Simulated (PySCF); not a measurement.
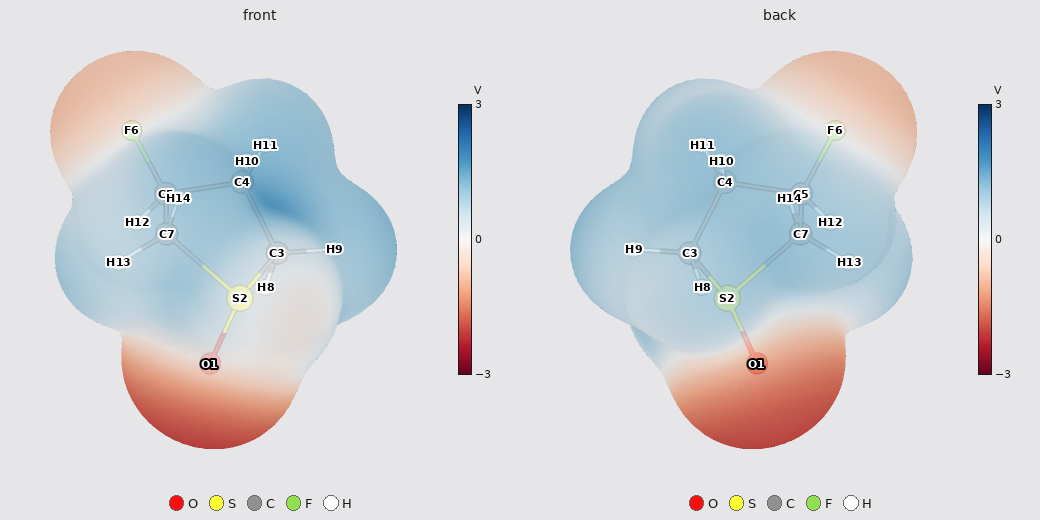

C4H7FOS. The molecular electrostatic potential painted on the density surface at 0.002 e/bohr³, seen from the front and from behind; the colour scale runs from red (negative) to blue (positive).

Geometry: GFN2-xTB, coordinate held.

Theory: B3LYP/pcSseg-1, SCF density, gas phase, non-relativistic in PySCF.

```yaml
atoms:
  - { symbol: O, position_ang: [-0.8468, 2.4751, 0.4067] }
  - { symbol: S, position_ang: [-0.3888, 1.5843, -0.6551] }
  - { symbol: C, position_ang: [1.1779, 0.7980, -0.0030] }
  - { symbol: C, position_ang: [0.9758, -0.7011, -0.0043] }
  - { symbol: C, position_ang: [-0.4743, -0.9273, 0.4138] }
  - { symbol: F, position_ang: [-0.8310, -2.2465, 0.2226] }
  - { symbol: C, position_ang: [-1.3217, -0.0145, -0.4535] }
  - { symbol: H, position_ang: [1.3029, 1.2009, 1.0003] }
  - { symbol: H, position_ang: [2.0083, 1.1136, -0.6291] }
  - { symbol: H, position_ang: [1.6670, -1.2062, 0.6711] }
  - { symbol: H, position_ang: [1.1134, -1.1133, -1.0061] }
  - { symbol: H, position_ang: [-0.6238, -0.7232, 1.4805] }
  - { symbol: H, position_ang: [-2.2970, 0.2119, -0.0305] }
  - { symbol: H, position_ang: [-1.4376, -0.4478, -1.4460] }
```

Q: Where is the surface potential most negative and most positive?

A: The most negative region (about −2.0 V) lies over O1, the most positive (about +1.7 V) over S2, C3 and C4. O1 is a likely acceptor of a hydrogen bond.

The B3LYP/pcSseg-1 NMR shielding run behind this (14 atoms in its input) took 22 s of wall time on one thread of Arm Neoverse V1, with a peak memory of 0.74 GiB. The host was shared with other jobs.
